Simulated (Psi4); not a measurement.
# CH3BFNO (SMILES NC1(F)BO1) at wB97X-V/6-31G(d) (spherical functions)

What is the vertical ionisation energy of CH3BFNO at wB97X-V/6-31G* (spherical functions)? 

The results are computed with Psi4 1.11.

### 1 The system as given

CH3BFNO has 8 atoms, charge 0, and is taken as a singlet. SMILES: `NC1(F)BO1`. The coordinates come from a PBE0-D4/def2-TZVP relaxation. This is one conformer, not always the lowest.

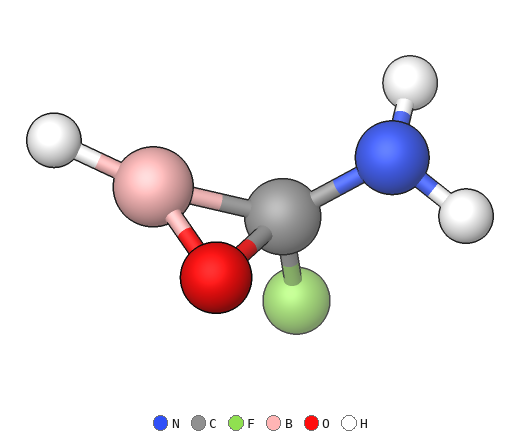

Viewed from a chosen angle; nitrogen blue, carbon grey, fluorine green, boron pink, oxygen red, hydrogen white.

### 2 A single-point energy at wB97X-V/6-31G(d) (spherical functions)

job.py reads:

```python
import psi4

psi4.set_memory('2200 MB')
psi4.set_num_threads(1)
psi4.set_output_file('psi4.out', False)

mol = psi4.geometry("""
0 1
N     -0.81447196     2.17016148     0.34884344
C      0.10223418    -0.11565124    -0.54726469
F      0.23073556    -0.25076666    -3.13373283
B      0.63797154    -2.47024999     0.97339793
O      2.54527212    -0.89384046     0.48244708
H     -2.72026076     2.21116854     0.39948810
H     -0.14229638     3.66909224    -0.63532592
H      0.33485947    -4.42781728     2.00670017
units bohr
symmetry c1
no_reorient
no_com
""")

options = {'reference': 'rks', 'puream': True, 'e_convergence': 1e-09, 'd_convergence': 1e-08, 'scf_type': 'pk', 'dft_radial_points': 99, 'dft_spherical_points': 590}
psi4.set_options(options)

result = psi4.energy('wb97x-v/6-31G*', molecule=mol)
print('E =', round(result, 9))
for k, v in sorted(psi4.core.scalar_variables().items()):
    print(f'{k:45s} {v:18.10f}')
```

The run is started by

```bash
$ python job.py
```

psi4.out:

```text
[...]
  Running in c1 symmetry.
[...]
  Nuclear repulsion =  167.411286307521351
[...]
  Multiplicity = 1
[...]
  Nalpha       = 19
  Nbeta        = 19
[...]
    Number of basis functions: 76
[...]
   @RKS iter   1:  -294.31778407221429   -4.78385e-01   7.86340e-03 ADIIS/DIIS
[...]
   @RKS iter  13:  -294.46354570159434   -3.75167e-12   4.60023e-09 DIIS
[...]
    Orbital Energies [Eh]
    ---------------------
    Doubly Occupied:
       1A    -24.757684     2A    -19.267288     3A    -14.425921
       4A    -10.418570     5A     -6.886239     6A     -1.333838
       7A     -1.201063     8A     -1.037681     9A     -0.756270
      10A     -0.671118    11A     -0.644895    12A     -0.618942
      13A     -0.596309    14A     -0.538543    15A     -0.522278
      16A     -0.485010    17A     -0.467027    18A     -0.384894
      19A     -0.375342
[...]
  @RKS Final Energy:  -294.46354570159434
   => Energetics <=
    Nuclear Repulsion Energy =            167.4112863075213511
    One-Electron Energy =                -735.7059667127834928
    Two-Electron Energy =                 299.4900705463103918
    DFT Exchange-Correlation Energy =     -25.8114864470380105
    Empirical Dispersion Energy =           0.0000000000000000
    VV10 Nonlocal Energy =                  0.1525506043954499
    Total Energy =                       -294.4635457015943416
[...]
 Multipole Moments:
 ------------------------------------------------------------------------------------
     Multipole            Electronic (a.u.)      Nuclear  (a.u.)        Total (a.u.)
 ------------------------------------------------------------------------------------
 L = 1.  Multiply by 2.5417464519 to convert [e a0] to [Debye]
 Dipole X            :        -18.7761704           18.0130584           -0.7631120
 Dipole Y            :          5.9848727           -5.8092072            0.1756656
 Dipole Z            :         18.6568216          -18.5478509            0.1089707
 Magnitude           :                                                    0.7906156
[...]
```

Standard output:

```text
E = -294.463545702
CURRENT ENERGY                                   -294.4635457016
CURRENT REFERENCE ENERGY                         -294.4635457016
DD SOLVATION ENERGY                                 0.0000000000
DFT FUNCTIONAL TOTAL ENERGY                      -294.4635457016
DFT TOTAL ENERGY                                 -294.4635457016
DFT VV10 ENERGY                                     0.1525506044
DFT XC ENERGY                                     -25.8114864470
GRID ELECTRONS ALPHA                               19.0000002439
GRID ELECTRONS BETA                                19.0000002439
GRID ELECTRONS TOTAL                               38.0000004879
NUCLEAR REPULSION ENERGY                          167.4112863075
ONE-ELECTRON ENERGY                              -735.7059667128
PCM POLARIZATION ENERGY                             0.0000000000
PE ENERGY                                           0.0000000000
SCF ITERATION ENERGY                             -294.4635457016
SCF ITERATIONS                                     13.0000000000
SCF TOTAL ENERGY                                 -294.4635457016
TWO-ELECTRON ENERGY                               299.4900705463
XC GRID RADIAL POINTS                              99.0000000000
XC GRID SPHERICAL POINTS                          590.0000000000
XC GRID TOTAL POINTS                           441496.0000000000
```

It took 3.5 min on 1 thread of AMD EPYC 7R43 (Zen 3), shared host; peak memory 1.2 GiB.

### 3 The doublet cation at the same level

calc.dat reads:

```
memory 2200 MB

molecule mol {
  1 2
  N
  C 1 1.386838
  F 2 1.372252 1 113.81735
  B 2 1.510109 3 118.63327 1 172.80326
  O 4 1.334943 2 61.48613 3 92.20994
  H 1 1.009089 2 112.17406 3 84.90224
  H 1 1.013371 6 110.34172 2 126.41103
  H 4 1.182289 5 137.74032 2 178.17212
  units angstrom
  symmetry c1
  no_reorient
  no_com
}

set globals {
  basis                6-31G*
  reference            uks
  puream               true
  e_convergence        1e-09
  d_convergence        1e-08
  scf_type             pk
  dft_radial_points    99
  dft_spherical_points 590
  maxiter              100
}

e, wfn = energy("wb97x-v", return_wfn=True)
print_variables()
```

The run is started by

```bash
$ psi4 calc.dat calc.out -n 1
```

calc.out:

```text
[...]
  Running in c1 symmetry.
[...]
  Nuclear repulsion =  167.411303475654478
[...]
  Multiplicity = 2
[...]
  Nalpha       = 19
  Nbeta        = 18
[...]
    Number of basis functions: 76
[...]
   @UKS iter   1:  -293.93351735264872   -9.41170e-02   7.55047e-03 DIIS/ADIIS
[...]
   @UKS iter  25:  -294.07996919963421   -3.24007e-12   5.15791e-09 DIIS
[...]
   @S^2 Observed:                7.570170858E-01
[...]
    Orbital Energies [Eh]
    ---------------------
    Alpha Occupied:
       1A    -25.047888     2A    -19.571397     3A    -14.728263
       4A    -10.727350     5A     -7.173103     6A     -1.616302
       7A     -1.499123     8A     -1.331476     9A     -1.048534
      10A     -0.958324    11A     -0.927148    12A     -0.905574
      13A     -0.866478    14A     -0.809231    15A     -0.794376
      16A     -0.759827    17A     -0.747113    18A     -0.683439
      19A     -0.675930
    Alpha Virtual:
      20A     -0.173549    21A     -0.065952    22A     -0.037316
      23A     -0.020129    24A      0.007996    25A      0.031113
[...]
  @UKS Final Energy:  -294.07996919963421
   => Energetics <=
    Nuclear Repulsion Energy =            167.4113034756544778
    One-Electron Energy =                -725.0226181731895849
    Two-Electron Energy =                 288.9720602090566786
    DFT Exchange-Correlation Energy =     -25.5904968456080333
    Empirical Dispersion Energy =           0.0000000000000000
    VV10 Nonlocal Energy =                  0.1497821344522718
    Total Energy =                       -294.0799691996342062
[...]
 Multipole Moments:
 ------------------------------------------------------------------------------------
     Multipole            Electronic (a.u.)      Nuclear  (a.u.)        Total (a.u.)
 ------------------------------------------------------------------------------------
 L = 1.  Multiply by 2.5417464519 to convert [e a0] to [Debye]
 Dipole X            :          0.0633621           -0.9505592           -0.8871970
 Dipole Y            :         -0.6507667            1.1707035            0.5199368
 Dipole Z            :          2.5386992           -3.3453869           -0.8066877
 Magnitude           :                                                    1.3069805
[...]
```

Wall time 7.1 min (1 thread of AMD EPYC 7R43 (Zen 3), shared host); peak memory 1.2 GiB.

### 4 Results

Level: wB97X-V/6-31G* (spherical functions).

```
                                          quantity          value
                     singlet CH3BFNO: total energy  -294.46355 Eh
                    singlet CH3BFNO: dipole moment         2.01 D
                      singlet CH3BFNO: HOMO energy      -10.21 eV
                      singlet CH3BFNO: LUMO energy        2.19 eV
                    singlet CH3BFNO: HOMO–LUMO gap       12.40 eV
                      doublet cation: total energy  -294.07997 Eh
doublet cation: HOMO energy (highest over α and β)      -17.23 eV
 doublet cation: LUMO energy (lowest over α and β)      -10.67 eV
                              doublet cation: ⟨S²⟩          0.757
vertical ionisation energy (to the doublet cation)      10.438 eV
```

**Reading.** Removing an electron at fixed nuclei costs 10.44 eV (1007 kJ/mol). The negative HOMO energy of the first species, 10.21 eV, lies 0.22 eV below that difference.
